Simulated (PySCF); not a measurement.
**C3H12N2Si2: excited-state calculation**

The run: excited-state calculation of C3H12N2Si2. Method and program: TDA PBE0/6-311G**, vertical, gas phase, core orbitals frozen in the response (PySCF 2.14.0).

Some settings of this run were made unusual or wrong on purpose. The geometry comes from this level: GFN2-xTB.

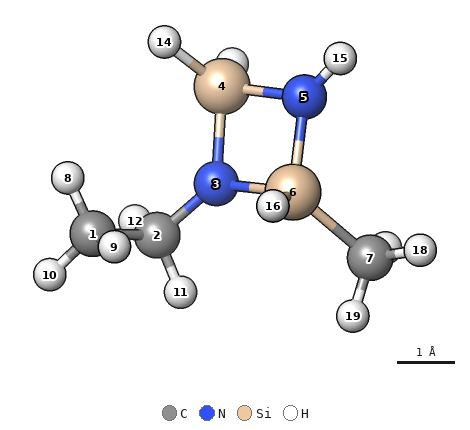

*The structure (ball-and-stick view, seen at a tilt; atoms are numbered from 1 in the order of the input).*

Bond lengths as drawn: C–C 1.53 Å, C–H 1.08 to 1.10 Å, C–N 1.43 Å, C–Si 1.89 Å, H–N 1.00 Å, H–Si 1.46 to 1.47 Å and N–Si 1.74 to 1.75 Å.

**Input file**
```
{"job": {"kind": "uv", "xc": "PBE0", "basis": "6-311G**", "nstates": 1, "ntriplets": 2, "tda": true, "scf": {"guess": "random", "max_cycle": 67}}, "charge": 0, "multiplicity": 1}
C     -2.176277    -0.782352    -1.094746
C     -1.215344     0.406008    -1.040437
N     -0.330610     0.350763     0.084422
Si    -0.605605     0.728846     1.762083
N      0.987069     0.062497     1.959582
Si     1.180071    -0.494966     0.318868
C      2.656408     0.187657    -0.641297
H     -2.800812    -0.789722    -0.204933
H     -1.610074    -1.709871    -1.125778
H     -2.811856    -0.721482    -1.975251
H     -0.619349     0.428874    -1.959600
H     -1.797325     1.333876    -0.990753
H     -0.719264     2.163802     2.007999
H     -1.652128    -0.042582     2.433389
H      1.521584    -0.118995     2.787340
H      1.094732    -1.956783     0.191800
H      2.729201     1.266438    -0.551271
H      3.581189    -0.244256    -0.273708
H      2.578585    -0.058500    -1.695169
```

The first line tells a small driver script what to run in PySCF; the rest is the geometry in Å.

Run on 1 CPU thread, shared host.

Launched with:
```bash
OMP_NUM_THREADS=1 python <driver script> task.json out
```

**What the program printed**
```
start from random orthonormal orbitals
final grid: 143928 points
cycle   1  E = -649.7525284459  dE = -5.664e+02  |g| = 3.886e+01  |ddm| = 2.576e+02
cycle   2  E = -348.9564162668  dE =  3.008e+02  |g| = 2.356e+01  |ddm| = 1.266e+02
cycle   3  E = -626.0428631500  dE = -2.771e+02  |g| = 2.473e+01  |ddm| = 1.273e+02
cycle   4  E = -736.2228818546  dE = -1.102e+02  |g| = 1.640e+01  |ddm| = 2.152e+01
cycle   5  E = -756.2017101476  dE = -1.998e+01  |g| = 1.078e+01  |ddm| = 2.363e+01
cycle   6  E = -751.9413042473  dE =  4.260e+00  |g| = 1.166e+01  |ddm| = 2.628e+01
cycle   7  E = -789.8580519488  dE = -3.792e+01  |g| = 7.189e+00  |ddm| = 1.876e+01
cycle   8  E = -777.2061336380  dE =  1.265e+01  |g| = 8.629e+00  |ddm| = 1.933e+01
cycle   9  E = -808.3382576451  dE = -3.113e+01  |g| = 2.109e+00  |ddm| = 1.591e+01
cycle  10  E = -806.4417434238  dE =  1.897e+00  |g| = 3.142e+00  |ddm| = 6.682e+00
cycle  11  E = -809.6023671773  dE = -3.161e+00  |g| = 5.182e-01  |ddm| = 5.214e+00
cycle  12  E = -809.6448787872  dE = -4.251e-02  |g| = 2.539e-01  |ddm| = 5.406e-01
cycle  13  E = -809.6632220303  dE = -1.834e-02  |g| = 9.997e-02  |ddm| = 3.265e-01
cycle  14  E = -809.6654021396  dE = -2.180e-03  |g| = 3.246e-02  |ddm| = 1.112e-01
cycle  15  E = -809.6656449843  dE = -2.428e-04  |g| = 8.616e-03  |ddm| = 3.320e-02
cycle  16  E = -809.6656606946  dE = -1.571e-05  |g| = 2.492e-03  |ddm| = 7.640e-03
cycle  17  E = -809.6656621465  dE = -1.452e-06  |g| = 5.379e-04  |ddm| = 2.170e-03
cycle  18  E = -809.6656622122  dE = -6.572e-08  |g| = 2.385e-04  |ddm| = 8.478e-04
cycle  19  E = -809.6656622241  dE = -1.189e-08  |g| = 4.381e-05  |ddm| = 2.076e-04
cycle  20  E = -809.6656622246  dE = -4.916e-10  |g| = 1.304e-05  |ddm| = 5.570e-05
converged SCF energy = -809.6656622246

Static polarisability (au): isotropic 89.965, principal 80.544 89.471 99.879

Singlet excitations
state   eV       nm        f      main configurations
  1   4.8143    257.5   0.00750   H->L 0.99

Triplet excitations (Tamm-Dancoff, eV): 4.5980 5.2998
```

**What the run reported**

| quantity | value |
| --- | --- |
| outcome | converged |
| total energy | −809.665662 hartree |
| HOMO | −6.28 eV |
| LUMO | −0.08 eV |
| dipole moment | 0.49 D |
| mean polarisability | 89.96 a.u. |
| lowest singlet excitation | 4.81 eV |
| wall time | 53 s |
| peak memory | 0.85 GiB |

**Diagnosis**

Some settings of this run were drawn to be unusual or wrong. It converged; results that depend on the unusual settings are not reference values.

Hardware: one thread of Arm Neoverse V1. The machine was shared with other jobs.
